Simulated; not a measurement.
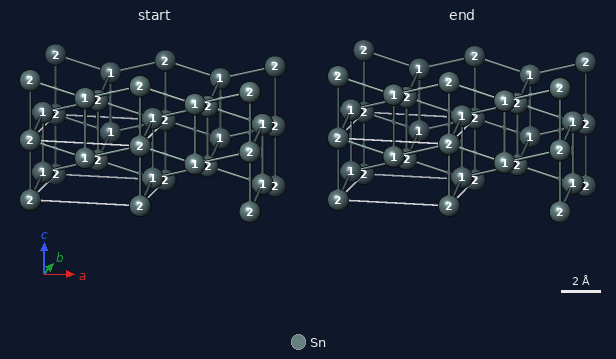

The structure of solid Sn (built on the beta type) (coarse preliminary run) before (left) and after (right) a relaxation, at one scale.

A ball-and-stick model of the conventional cell (2 times the calculation's cell), repeated 2 × 1 × 2 with one cell outlined, seen slightly off an axis. Lengths and directions refer to the drawn axes.

Computed with an electronic-structure code, DFT PBE, scalar-relativistic, plane waves, PAW. Set-up: plane-wave cutoff 600 eV; k-point mesh 8 × 8 × 8; occupations gaussian; smearing width 0.05 eV; no spin polarisation; cell and atoms relaxed; force threshold 0.03 eV/Å; at most 60 steps.

### Describe what moved and what it gained.

No atom moves by more than 0.005 Å relative to the cell. The volume changes by +5.4 %, with a = b 5.832 → 5.890 Å (+1.0 %), c 3.182 → 3.287 Å (+3.3 %). Among the contacts that change: Sn1–Sn1 3.182 → 3.287 Å, Sn1–Sn2 3.022 → 3.058 Å. The space group stays I4_1/amd (No. 141). Over 2 accepted moves (3 points after the start) the energy falls by 26.5 meV per cell of the calculation. All forces vanish by symmetry, so only the cell relaxes. Pressure: 2.59 GPa at the start and −0.11 GPa at the end. The SCF was repeated once at an unchanged geometry on a basis and grid sized afresh for the cell, which shifted the energy by less than 0.05 meV per cell of the calculation at most.

Time and hardware: the PBE cell relaxation behind this (2 atoms in its input) took 6.9 s of wall time on 4 threads (processor not recorded). The program was a development build.
